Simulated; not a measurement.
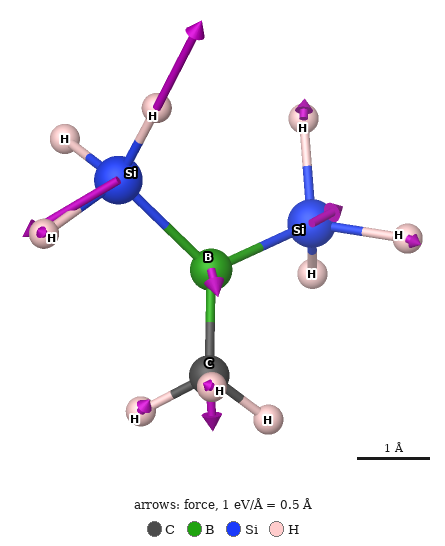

Starting geometry of CH9BSi2 (coarse preliminary run) with the computed forces as purple arrows. A ball-and-stick model, seen at a tilt.

The start comes from a force field.

Level of theory: RKS PBE-D4/def2-SVP. (force threshold 0.03 eV/Å; at most 200 steps)

### What follows when this structure is relaxed?

It isn't relaxed: the largest force vector, on a Si atom, is 3.33 eV/Å. The final displacements have little in common with the starting forces (cosine between the two patterns 0.20). An H atom moves most after the best rigid fit: 0.51 Å. By element the largest moves are H 0.51 Å, Si 0.14 Å, C 0.11 Å, B 0.07 Å. Near-neighbour distances that change, for instance: H–Si 1.367 → 1.512 Å, B–Si 1.909 → 2.026 Å, B–C 1.531 → 1.563 Å, H–Si 1.478 → 1.507 Å. Among the angles between lasting bonds that change: B–C–H 110.4° → 101.9°, B–Si–H 108.8° → 115.6°, B–Si–H 114.0° → 108.5°. Among other motions, groups turn about B–C by about 25°. Over 12 accepted moves (15 points after the start) the energy falls by 12.8 kcal/mol. The largest force component goes from 3.3 to 0.0099 eV/Å. The line search rejected the trial steps at points 3, 13, 14 of the run, counted from 0. The forces were under the threshold at step 5 (counted from 0), but the run went on from there. The run took of the order of 40 core-seconds on a shared host.

Hardware: 2 threads of AMD EPYC 7R13. The machine was shared, and the program was a development build.
